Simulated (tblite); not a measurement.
**Geometry relaxation of C₂H₉F₃SSi₃**

C₂H₉F₃SSi₃, SMILES FC(F)(F)SC([SiH3])([SiH3])[SiH3], computed with GFN2-xTB geometry optimisation, gas phase (tblite 0.8.0).

It belongs to a series of runs on one base structure; here: H on C replaced by SCF3.

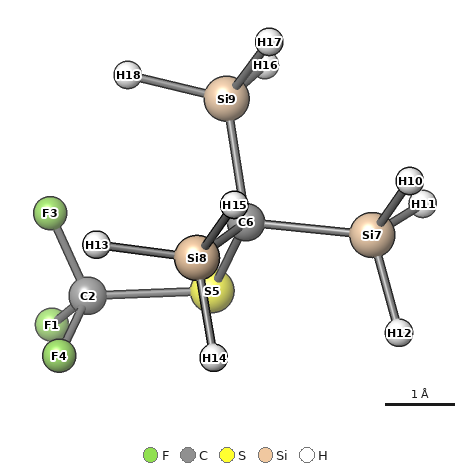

*The input geometry (ball-and-stick view, seen at a tilt; atoms are numbered from 1 in the order of the input).*

Bond lengths as drawn: C–F 1.34 to 1.37 Å, C–S 1.81 to 1.84 Å, C–Si 1.82 to 1.85 Å and H–Si 1.47 to 1.50 Å.

## The input
```
{"job": {"kind": "relax", "xc": "GFN2-xTB", "basis": "xTB"}, "charge": 0, "multiplicity": 1}
F      3.829100    -0.346000     0.132200
C      2.573000    -0.024400    -0.308200
F      2.385800     1.273700    -0.027600
F      2.565800    -0.179900    -1.648500
S      1.349200    -1.089200     0.502000
C     -0.254500    -0.244900     0.174900
Si    -1.595400    -1.439400     0.631600
Si    -0.577900     0.216400    -1.554500
Si    -0.517400     1.210800     1.253900
H     -2.959400    -0.874200     0.445300
H     -1.498800    -1.862600     2.056600
H     -1.523000    -2.683000    -0.183100
H      0.376000     1.241800    -2.007700
H     -0.417500    -0.952500    -2.469200
H     -1.948100     0.778400    -1.764700
H     -0.257800     0.899300     2.691700
H     -1.907100     1.745300     1.166200
H      0.369400     2.336900     0.897400
```

The first line tells a small driver script what to run in tblite; the rest is the geometry in Å.

Command:
```bash
OMP_NUM_THREADS=1 python <driver script> task.json out
```

## Output
```
step      E/eV     max force
  0    -856.33902    3.111
  1    -856.63768    1.231
  2    -856.71578    0.596
  3    -856.73981    0.539
  4    -856.76701    0.378
  5    -856.78283    0.406
  6    -856.79278    0.320
  7    -856.79849    0.200
  8    -856.80286    0.169
  9    -856.80722    0.162
 10    -856.81128    0.228
 11    -856.81474    0.194
 12    -856.81780    0.146
 13    -856.82076    0.128
 14    -856.82319    0.144
 15    -856.82500    0.120
 16    -856.82656    0.085
 17    -856.82823    0.128
 18    -856.83040    0.199
 19    -856.83297    0.203
 20    -856.83514    0.121
 21    -856.83652    0.071
 22    -856.83744    0.077
 23    -856.83827    0.119
 24    -856.83922    0.121
 25    -856.84025    0.081
 26    -856.84125    0.099
 27    -856.84217    0.113
 28    -856.84287    0.078
 29    -856.84322    0.049
 30    -856.84338    0.023
 31    -856.84353    0.041
 32    -856.84376    0.056
 33    -856.84416    0.080
 34    -856.84464    0.082
 35    -856.84502    0.055
 36    -856.84524    0.033
 37    -856.84542    0.040
 38    -856.84566    0.042
 39    -856.84598    0.051
 40    -856.84632    0.051
 41    -856.84662    0.046
 42    -856.84688    0.048
 43    -856.84712    0.043
 44    -856.84736    0.036
 45    -856.84762    0.042
 46    -856.84789    0.035
 47    -856.84810    0.027
 48    -856.84820    0.016
 49    -856.84823    0.011
 50    -856.84825    0.009
```

## Trajectory as extended XYZ (Å, eV, eV/Å), 6 of the 51 frames kept, from step=0 to step=50
```
18
Properties=species:S:1:pos:R:3:forces:R:3 step=0 energy=-856.33902
F     3.8291   -0.3460    0.1322   -1.1050   0.2600  -0.4800
C     2.5730   -0.0244   -0.3082    0.6640  -0.0770   0.1400
F     2.3858    1.2737   -0.0276    0.2580  -0.3710  -0.3750
F     2.5658   -0.1799   -1.6485    0.1870   0.2540   0.5670
S     1.3492   -1.0892    0.5020   -0.1990  -0.1090   0.0630
C    -0.2545   -0.2449    0.1749    0.8040  -0.7870   0.5970
Si   -1.5954   -1.4394    0.6316   -1.4210  -1.8950   0.7050
Si   -0.5779    0.2164   -1.5545   -0.2470   0.4820  -3.0630
Si   -0.5174    1.2108    1.2539   -0.1060   2.2750   1.9140
H    -2.9594   -0.8742    0.4453    0.5000  -0.0090  -0.0080
H    -1.4988   -1.8626    2.0566    0.0760   0.1830  -0.3830
H    -1.5230   -2.6830   -0.1831    0.0780   0.3810   0.1630
H     0.3760    1.2418   -2.0077   -0.1090  -0.0280   0.0970
H    -0.4175   -0.9525   -2.4692   -0.0330   0.2930   0.3760
H    -1.9481    0.7784   -1.7647    0.4950  -0.2450   0.2770
H    -0.2578    0.8993    2.6917   -0.0530  -0.0660  -0.5140
H    -1.9071    1.7453    1.1662    0.3880  -0.3230  -0.0900
H     0.3694    2.3369    0.8974   -0.1770  -0.2170   0.0140
18
Properties=species:S:1:pos:R:3:forces:R:3 step=10 energy=-856.81128
F     3.7571   -0.3778    0.1379   -0.0750  -0.0380   0.0020
C     2.5512   -0.0288   -0.3078   -0.1220  -0.0340   0.0330
F     2.4070    1.2773   -0.0649    0.0480   0.0210  -0.0920
F     2.5734   -0.1744   -1.6407    0.0190   0.0290   0.0140
S     1.2721   -1.0572    0.4912    0.1490  -0.1530   0.0790
C    -0.3218   -0.2142    0.1810   -0.0880   0.0370  -0.0040
Si   -1.6344   -1.5356    0.6689   -0.0060   0.0310  -0.0100
Si   -0.5423    0.2305   -1.6628   -0.0230   0.0460  -0.0510
Si   -0.5018    1.3063    1.3313   -0.0380   0.0470   0.0170
H    -2.9240   -0.8796    0.4449   -0.0050  -0.0570   0.0220
H    -1.4862   -1.8887    2.0818    0.0300  -0.0280  -0.0580
H    -1.5079   -2.7141   -0.1889    0.0400   0.0190   0.0550
H     0.3938    1.2846   -2.0423    0.0150  -0.0090  -0.0300
H    -0.3952   -0.9688   -2.4822    0.0840   0.0040   0.0040
H    -1.9037    0.7525   -1.7445   -0.0430   0.0190  -0.0520
H    -0.2385    0.8848    2.7064    0.0430   0.0060  -0.0280
H    -1.8931    1.7254    1.1687   -0.0230   0.0480   0.0470
H     0.3855    2.3842    0.9102   -0.0050   0.0120   0.0530
18
Properties=species:S:1:pos:R:3:forces:R:3 step=20 energy=-856.83514
F     3.7124   -0.4202    0.1549   -0.0480   0.0270  -0.0520
C     2.5198   -0.0493   -0.3106   -0.0680   0.0010   0.0000
F     2.4031    1.2664   -0.1051    0.0280   0.0090   0.0110
F     2.5477   -0.2139   -1.6415    0.0400  -0.0520   0.0130
S     1.2307   -1.0427    0.5049    0.0430  -0.0490   0.0360
C    -0.3548   -0.1803    0.1726   -0.1160   0.0340   0.0080
Si   -1.6397   -1.5358    0.6674    0.0700   0.0520  -0.0220
Si   -0.5402    0.2526   -1.6853    0.0310  -0.0130   0.0600
Si   -0.5156    1.3343    1.3444    0.0140  -0.0360  -0.0200
H    -2.9604   -0.9360    0.4667    0.0400  -0.0500   0.0140
H    -1.4404   -1.9205    2.0655   -0.0080   0.0420  -0.0130
H    -1.4505   -2.7221   -0.1673   -0.0100   0.0410  -0.0250
H     0.4026    1.2958   -2.0790   -0.0100   0.0460   0.0260
H    -0.3010   -0.9528   -2.4740   -0.0130  -0.0160  -0.0030
H    -1.9082    0.7536   -1.8146    0.0170  -0.0230  -0.0380
H    -0.1914    0.8820    2.6960   -0.0200  -0.0120   0.0080
H    -1.9060    1.7779    1.2332    0.0200   0.0010   0.0290
H     0.3830    2.4172    0.9599   -0.0100  -0.0010  -0.0310
18
Properties=species:S:1:pos:R:3:forces:R:3 step=30 energy=-856.84338
F     3.6922   -0.4314    0.1532   -0.0040   0.0100  -0.0120
C     2.4994   -0.0648   -0.3137   -0.0030   0.0030  -0.0070
F     2.3926    1.2554   -0.1328    0.0100   0.0050  -0.0110
F     2.5266   -0.2600   -1.6403    0.0040  -0.0160  -0.0030
S     1.2114   -1.0339    0.5249   -0.0160   0.0090   0.0130
C    -0.3711   -0.1590    0.1739   -0.0150  -0.0160   0.0080
Si   -1.6300   -1.5313    0.6628   -0.0090   0.0040  -0.0020
Si   -0.5267    0.2611   -1.6876    0.0030  -0.0020   0.0160
Si   -0.5172    1.3444    1.3568    0.0000  -0.0120  -0.0110
H    -2.9734   -0.9861    0.4821    0.0010   0.0200  -0.0100
H    -1.4155   -1.8995    2.0624    0.0020  -0.0060  -0.0130
H    -1.4215   -2.6984   -0.1926    0.0030   0.0090   0.0040
H     0.3964    1.3308   -2.0581    0.0090   0.0090   0.0180
H    -0.2632   -0.9499   -2.4608    0.0220   0.0030  -0.0020
H    -1.8971    0.7316   -1.8787   -0.0130  -0.0140   0.0130
H    -0.1842    0.8694    2.6989    0.0060   0.0140   0.0010
H    -1.9038    1.8043    1.2872   -0.0070  -0.0130  -0.0020
H     0.3765    2.4236    0.9508    0.0050  -0.0070  -0.0010
18
Properties=species:S:1:pos:R:3:forces:R:3 step=40 energy=-856.84632
F     3.6862   -0.4289    0.1425    0.0090   0.0080   0.0180
C     2.4908   -0.0692   -0.3221    0.0200  -0.0120  -0.0170
F     2.3923    1.2559   -0.1739   -0.0070  -0.0200   0.0020
F     2.5100   -0.2985   -1.6435   -0.0190   0.0000  -0.0190
S     1.2078   -1.0196    0.5470    0.0210   0.0120   0.0050
C    -0.3753   -0.1558    0.1822   -0.0270  -0.0350   0.0250
Si   -1.6365   -1.5277    0.6569    0.0010  -0.0100   0.0070
Si   -0.5189    0.2625   -1.6783    0.0120   0.0020   0.0230
Si   -0.5230    1.3467    1.3629    0.0100  -0.0130  -0.0130
H    -2.9773   -0.9736    0.4731    0.0240  -0.0070   0.0020
H    -1.4164   -1.9053    2.0536   -0.0210  -0.0040  -0.0170
H    -1.4178   -2.6880   -0.2062   -0.0160   0.0140   0.0100
H     0.3907    1.3533   -2.0129    0.0070   0.0370  -0.0220
H    -0.2127   -0.9339   -2.4563    0.0120  -0.0140  -0.0120
H    -1.8988    0.6969   -1.8799   -0.0170   0.0020  -0.0050
H    -0.1733    0.8841    2.7048   -0.0060   0.0070   0.0040
H    -1.9138    1.7949    1.3003    0.0080   0.0090   0.0010
H     0.3775    2.4126    0.9382   -0.0110   0.0230   0.0070
18
Properties=species:S:1:pos:R:3:forces:R:3 step=50 energy=-856.84825
F     3.6919   -0.4225    0.1292    0.0040  -0.0030   0.0000
C     2.4907   -0.0774   -0.3314    0.0020   0.0010   0.0010
F     2.3871    1.2493   -0.2041   -0.0040   0.0010   0.0020
F     2.4963   -0.3286   -1.6490   -0.0050  -0.0010   0.0010
S     1.2183   -1.0131    0.5682   -0.0020  -0.0030  -0.0070
C    -0.3712   -0.1615    0.1935    0.0060  -0.0020   0.0040
Si   -1.6383   -1.5316    0.6561   -0.0060  -0.0010   0.0010
Si   -0.5074    0.2660   -1.6673    0.0020   0.0010  -0.0020
Si   -0.5234    1.3478    1.3658   -0.0010   0.0060   0.0030
H    -2.9719   -0.9639    0.4669    0.0020   0.0000   0.0010
H    -1.4399   -1.9232    2.0514    0.0010   0.0010  -0.0080
H    -1.4320   -2.6874   -0.2150    0.0040   0.0070   0.0050
H     0.3753    1.3830   -1.9956   -0.0020   0.0050  -0.0030
H    -0.1690   -0.9169   -2.4541    0.0010  -0.0030   0.0030
H    -1.8964    0.6700   -1.8778    0.0010  -0.0050   0.0020
H    -0.1704    0.8999    2.7120   -0.0030  -0.0020  -0.0030
H    -1.9144    1.7953    1.3048    0.0000  -0.0020  -0.0020
H     0.3661    2.4212    0.9347    0.0020   0.0020   0.0020
```

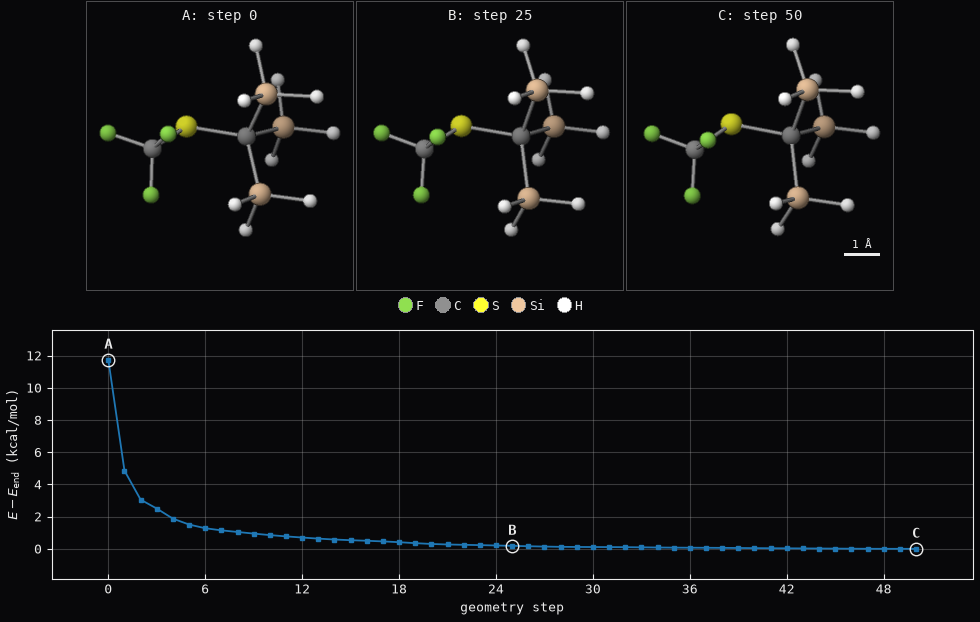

*Frames of the relaxation (ball-and-stick view, seen at a tilt) above the curves, on which the letters mark them (steps are counted from 0).*

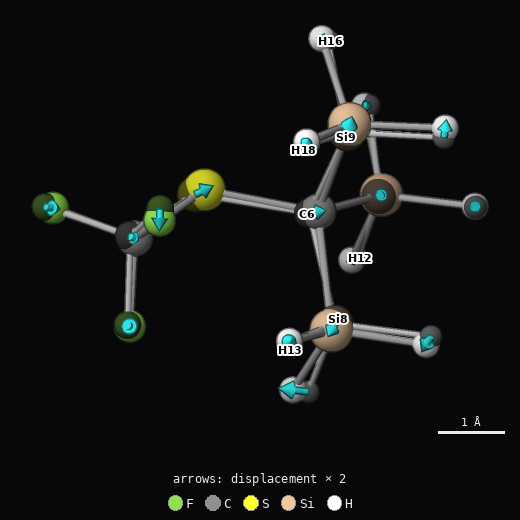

*Start (faint) and end (solid) with the displacements as teal arrows, magnified 2 times (ball-and-stick view, seen at a tilt). The two geometries are laid on each other by the best rigid fit.*

The energy falls by 11.7 kcal/mol in 50 geometry steps. The largest force component goes from 3.1 to 0.008 eV/Å. H14 moves most after the best rigid fit: 0.25 Å. Largest moves by element: H 0.25 Å, F 0.18 Å, Si 0.18 Å, S 0.16 Å, C 0.14 Å. Among the contacts that change: C6–Si8 1.819 → 1.914 Å, C6–Si9 1.831 → 1.917 Å, C6–Si7 1.853 → 1.923 Å, F1–C2 1.369 → 1.332 Å. Among the angles that change: C6–Si8–H15 113.1° → 105.6°, S5–C6–Si7 106.9° → 101.0°, Si7–C6–Si9 105.3° → 111.2°. (Atoms are counted from 1 in the order of the input.)

## Summary

```tsv
quantity	value
outcome	converged
total energy	−856.8482 eV
hardware	1 CPU thread, shared host
wall time	0.95 s
peak memory	0.18 GiB
```

Hardware: one thread of Arm Neoverse N1. The machine was shared with other jobs.
